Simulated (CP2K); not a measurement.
**A workflow on Si2H3SClO (SMILES S[SiH]1O[SiH]1Cl)**

We compute a structure relaxation (AM1), then vibrational wavenumbers of Si2H3SClO. 

Program for the calculation: CP2K 2026.2.

1 further run of the same task is left out (it didn't finish).

## 1. The structure to begin with

The species is Si2H3SClO (8 atoms), meant as a singlet with charge 0. As SMILES, `S[SiH]1O[SiH]1Cl`. All atoms were displaced at random from a relaxed shape. The run starts from this shape.

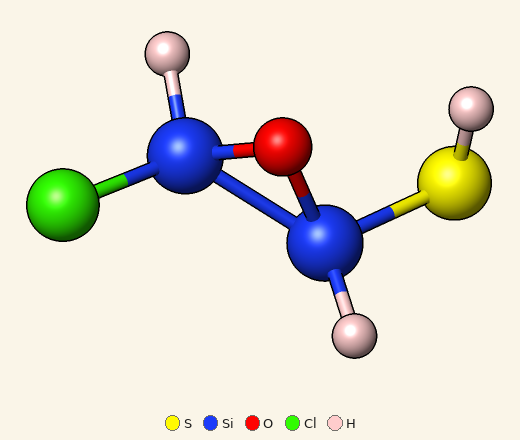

Viewed from a chosen angle; sulfur yellow, silicon blue, oxygen red, chlorine green, hydrogen pink.

## 2. A structure relaxation at AM1 (run 1)

File calc.inp:

```
&FORCE_EVAL
  METHOD QS
  &DFT
    CHARGE 0
    MULTIPLICITY 1
    &QS
      METHOD AM1
      EPS_DEFAULT 1.0E-10
      &SE
        &COULOMB
          CUTOFF [angstrom] 50
          RC_RANGE [angstrom] 0
        &END COULOMB
        &EXCHANGE
          CUTOFF [angstrom] 50
          RC_RANGE [angstrom] 0
        &END EXCHANGE
      &END SE
    &END QS
    # no periodic images
    &POISSON
      PERIODIC NONE
      POISSON_SOLVER ANALYTIC
    &END POISSON
    # self-consistent field
    &SCF
      SCF_GUESS ATOMIC
      EPS_SCF 1.0E-07
      MAX_SCF 100
      &DIAGONALIZATION
        ALGORITHM STANDARD
      &END DIAGONALIZATION
      &MIXING
        METHOD DIRECT_P_MIXING
        ALPHA 0.4
      &END MIXING
    &END SCF
    &PRINT
      &MOMENTS
        PERIODIC F
        REFERENCE COM
        MAX_MOMENT 1
      &END MOMENTS
      &MULLIKEN OFF
      &END MULLIKEN
      &HIRSHFELD OFF
      &END HIRSHFELD
    &END PRINT
  &END DFT
  &SUBSYS
    # vacuum box
    &CELL
      ABC [angstrom] 20.4 20.1 20.4
      PERIODIC NONE
    &END CELL
    &COORD
      UNIT bohr
      S     -4.0778079    -0.3752939     2.3539430
      Si    -1.4895861     1.1060907    -0.3528780
      O      1.6444227     0.4475949     0.7992540
      Si     1.7102626    -1.0725424    -1.7506083
      Cl     4.2744055     0.2327084    -4.1926031
      H     -2.4094084    -0.6201344     4.1762626
      H     -1.7408497     3.9697401    -0.5229609
      H      2.2528276    -3.7055110    -1.0756869
    &END COORD
    &TOPOLOGY
      &CENTER_COORDINATES
      &END CENTER_COORDINATES
    &END TOPOLOGY
  &END SUBSYS
&END FORCE_EVAL

&MOTION
  &GEO_OPT
    OPTIMIZER LBFGS
    MAX_ITER 100
    MAX_FORCE 1.0E-04
    RMS_FORCE 6.7E-05
  &END GEO_OPT
  # extra output
  &PRINT
    &TRAJECTORY
      &EACH
        GEO_OPT 1
      &END EACH
    &END TRAJECTORY
    &FORCES ON
      &EACH
        GEO_OPT 1
      &END EACH
    &END FORCES
    &RESTART OFF
    &END RESTART
    &RESTART_HISTORY OFF
    &END RESTART_HISTORY
  &END PRINT
&END MOTION

&GLOBAL
  PROJECT calc
  RUN_TYPE GEO_OPT
  PRINT_LEVEL LOW
&END GLOBAL
```

On the command line:

```sh
$ OMP_NUM_THREADS=1 cp2k.psmp calc.inp > calc.out
```

Standard output:

```text
CP2K| version string:                                       CP2K version 2026.2
[...]
 GLOBAL| Method name                                                        CP2K
[...]
 GLOBAL| Run type                                                        GEO_OPT
[...]
                             - Atoms:                                          8
[...]
                             - Spherical basis functions:                     23
[...]
 Number of electrons:                                                         30
[...]
     1 P_Mix/Diag. 0.40E+00    0.0     0.80203286       -36.1507265931 -3.62E+01
[...]
  *** SCF run converged in    26 steps ***
[...]
 ENERGY| Total FORCE_EVAL ( QS ) energy [hartree]            -40.302152734194010
[...]
 OPT| Step number                                                              1
[...]
 OPT| Total energy [hartree]                                      -40.3409382798
[...]
 OPT| Step number                                                             35
[...]
 OPT| Total energy [hartree]                                      -40.3615944407
[...]
 OPT| Step number                                                             36
[...]
 OPT| Total energy [hartree]                                      -40.3615945213
[...]
 ***                    GEOMETRY OPTIMIZATION COMPLETED                      ***
[...]
    18 DIIS/Diag.  0.46E-07    0.0     0.00000008       -40.3615945213 -2.84E-14
  *** SCF run converged in    18 steps ***
  Core-core repulsion energy [eV]:                           1710.21708894993139
  Core Hamiltonian energy [eV]:                             -1795.15132618723715
  Two-electron integral energy [eV]:                        -2026.72120868650063
  Electronic energy [eV]:                                   -2808.51193053048746
  Total energy [eV]:                                        -1098.29484158055584
  Atomic reference energy [eV]:                              1095.12067196786279
  Heat of formation [kcal/mol]:                               -73.19809597954138
[...]
 SE_DIPOLE| Moment [Debye]         -0.04933309       0.80237895       0.58780977
 SE_DIPOLE| Derivative [a.u.]       0.00000000       0.00000000       0.00000000
 ENERGY| Total FORCE_EVAL ( QS ) energy [hartree]            -40.361594521255242
[...]
```

It took 1.6 s on 1 thread of Arm Neoverse V1, shared host.

The path in brief:

```tsv
step	energy from the first frame kept (eV)	largest force (eV/Å)
1	0.0000	1.8513
3	-0.3820	0.7138
5	-0.4687	0.5262
7	-0.5218	0.4679
9	-0.5428	0.2345
11	-0.5519	0.2201
13	-0.5571	0.0859
15	-0.5597	0.0654
17	-0.5609	0.0537
19	-0.5611	0.0209
21	-0.5614	0.0733
23	-0.5616	0.0137
25	-0.5618	0.0268
27	-0.5619	0.0161
29	-0.5620	0.0113
31	-0.5620	0.0228
33	-0.5621	0.0087
35	-0.5621	0.0095
37	-0.5621	0.0030
```

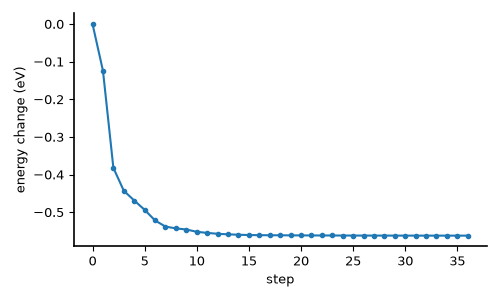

Energy along the run.

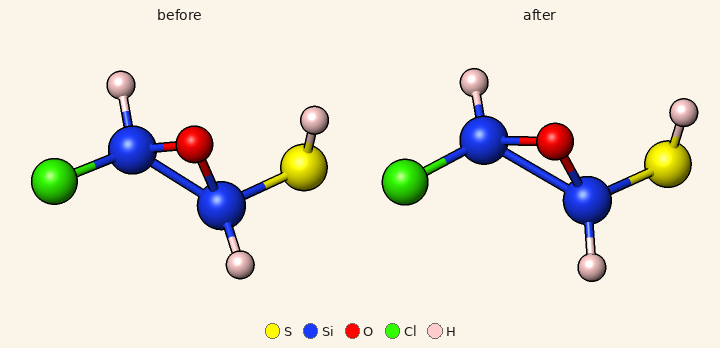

Before and after, at one scale.

After the run. Bond lengths: S1–Si2 2.264 Å, Si2–O3 1.791 Å, O3–Si4 1.791 Å, Si4–Cl5 2.015 Å, S1–H6 1.330 Å, Si2–H7 1.452 Å, Si4–H8 1.451 Å. Angles: S1–Si2–O3 115.2°, Si2–O3–Si4 87.2°, O3–Si4–Cl5 114.9°, S1–Si2–H7 116.5°, O3–Si2–H7 118.5°, Si2–S1–H6 96.8°, O3–Si4–H8 116.4°, Cl5–Si4–H8 117.7°. A long bond or contact: Si2–Si4 2.470 Å.

## 3. Vibrational wavenumbers at AM1 (run 2)

File run.py:

```python
import numpy as np
from ase import Atoms
from ase.calculators.cp2k import CP2K
from ase.vibrations import Vibrations
from ase.thermochemistry import IdealGasThermo

atoms = Atoms(['S', 'Si', 'O', 'Si', 'Cl', 'H', 'H', 'H'],
              positions=[(7.869082, 9.765136, 11.514862),
                         (9.466037, 10.738398, 10.239252),
                         (11.152060, 10.386402, 10.730428),
                         (11.267375, 9.352587, 9.272967),
                         (12.424272, 10.092507, 7.798000),
                         (8.638160, 9.522343, 12.572417),
                         (9.158524, 12.054478, 9.709181),
                         (11.295276, 7.919673, 9.498349)])
atoms.set_cell([20.6, 20.1, 20.8])
atoms.center()
template = """
&FORCE_EVAL
  METHOD QS
  &DFT
    CHARGE 0
    MULTIPLICITY 1
    # Quickstep
    &QS
      METHOD AM1
      EPS_DEFAULT 1.0E-10
      &SE
        &COULOMB
          CUTOFF [angstrom] 50
          RC_RANGE [angstrom] 0
        &END COULOMB
        &EXCHANGE
          CUTOFF [angstrom] 50
          RC_RANGE [angstrom] 0
        &END EXCHANGE
      &END SE
    &END QS
    &POISSON
      PERIODIC NONE
      POISSON_SOLVER ANALYTIC
    &END POISSON
    &SCF
      SCF_GUESS ATOMIC
      EPS_SCF 1.0E-08
      MAX_SCF 100
      &DIAGONALIZATION
        ALGORITHM STANDARD
      &END DIAGONALIZATION
      &MIXING
        METHOD DIRECT_P_MIXING
        ALPHA 0.4
      &END MIXING
    &END SCF
    # extra output
    &PRINT
      &MOMENTS
        PERIODIC F
        REFERENCE COM
        MAX_MOMENT 1
      &END MOMENTS
      &MULLIKEN OFF
      &END MULLIKEN
      &HIRSHFELD OFF
      &END HIRSHFELD
    &END PRINT
  &END DFT
  &SUBSYS
  &END SUBSYS
&END FORCE_EVAL
"""
calculator = CP2K(command="cp2k.psmp -s", label="mol", inp=template, basis_set=None, basis_set_file=None, potential_file=None, pseudo_potential=None, xc=None, cutoff=None, max_scf=None, charge=None, uks=False,
            force_eval_method=None, print_level="LOW", poisson_solver=None, stress_tensor=False)
atoms.calc = calculator
energy = atoms.get_potential_energy()
print(f"energy {energy:.6f} eV")
vib = Vibrations(atoms, delta=0.005)
vib.run()
vib.summary()
modes = vib.get_energies()[-18:]
thermo = IdealGasThermo(vib_energies=modes, potentialenergy=energy, atoms=atoms, geometry="nonlinear", symmetrynumber=1, spin=0, ignore_imag_modes=True)
thermo.get_gibbs_energy(temperature=298.15, pressure=101325.0)
```

On the command line:

```sh
$ OMP_NUM_THREADS=1 python run.py
```

Standard output:

```text
energy -1098.294842 eV
---------------------
  #    meV     cm^-1
---------------------
  0    0.3i      2.1i
  1    0.0i      0.4i
  2    0.0i      0.0i
  3    0.0       0.0
  4    0.0       0.1
  5    0.2       1.3
  6    7.7      62.1
  7    9.1      73.4
  8   10.9      87.9
  9   15.4     123.9
 10   26.9     217.3
 11   40.7     328.1
 12   49.1     395.9
 13   56.0     452.0
 14   57.1     460.3
 15   60.5     487.6
 16   73.6     593.5
 17   79.4     640.2
 18   88.7     715.3
 19   92.3     744.4
 20  108.6     876.3
 21  250.4    2019.9
 22  277.6    2238.8
 23  277.9    2241.7
---------------------
Zero-point energy: 0.791 eV
Enthalpy components at T = 298.15 K:
===============================
Enthalpy components at T = 298.15 K:
===============================
E_pot              -1098.295 eV
E_ZPE                  0.791 eV
Cv_trans (0->T)        0.039 eV
Cv_rot (0->T)          0.039 eV
Cv_vib (0->T)          0.152 eV
-------------------------------
U                  -1097.275 eV
===============================
(C_v -> C_p)           0.026 eV
-------------------------------
H                  -1097.249 eV
===============================

Entropy components at T = 298.15 K and P = 101325.0 Pa:
=================================================
{"":15s}{"S":13s}     {"T*S:13s}
S_trans (1 bar)    0.0017694 eV/K        0.528 eV
S_rot              0.0012501 eV/K        0.373 eV
S_elec             0.0000000 eV/K        0.000 eV
S_vib              0.0010068 eV/K        0.300 eV
S (1 bar -> P)    -0.0000011 eV/K       -0.000 eV
-------------------------------------------------
S                  0.0040251 eV/K        1.200 eV
=================================================

Free energy components at T = 298.15 K and P = 101325.0 Pa:
=======================
    H      -1097.249 eV
 -T*S         -1.200 eV
-----------------------
    G      -1098.449 eV
=======================
```

mol.out, cut to the lines that bear on the results:

```text
CP2K| version string:                                       CP2K version 2026.2
[...]
 GLOBAL| Method name                                                        CP2K
[...]
 GLOBAL| Run type                                                   ENERGY_FORCE
[...]
 *** WARNING in qs_kind_types.F:2264 :: Information provided in the input ***
[... 63 lines left out ...]
  Step     Update method      Time    Convergence         Total energy    Change
[...]
  *** SCF run converged in    37 steps ***
  Core-core repulsion energy [eV]:                           1710.34192989984922
  Core Hamiltonian energy [eV]:                             -1795.16219915844636
  Two-electron integral energy [eV]:                        -2026.94907334212439
  Electronic energy [eV]:                                   -2808.63673582950832
  Total energy [eV]:                                        -1098.29480592965933
  Atomic reference energy [eV]:                              1095.12067196786279
  Heat of formation [kcal/mol]:                               -73.19727385026870
[...]
 SE_DIPOLE| Moment [Debye]         -0.04309757       0.81148152       0.58072842
 SE_DIPOLE| Derivative
```

Wall time 4.5 s (1 thread of Arm Neoverse V1, shared host).

## 4. Summary of results

| quantity | value |
| --- | --- |
| run 1, AM1: total energy at the end | -40.36159 Eh |
| run 1, AM1: dipole moment | 1.00 D |
| run 1, AM1: heat of formation | -73.2 kcal/mol |
| run 2, AM1: lowest harmonic wavenumber | 62 cm⁻¹ |
| run 2, AM1: highest harmonic wavenumber | 2242 cm⁻¹ |
| run 2, AM1: zero-point energy | 76.3 kJ/mol |
| run 2, AM1: ideal-gas entropy at 298.15 K (symmetry number 1 as used) | 92.8 cal/(mol K) |

The optimisation (run 1, AM1) took 36 steps. All 18 modes (run 2, AM1) are real, so the shape is a minimum at this level.
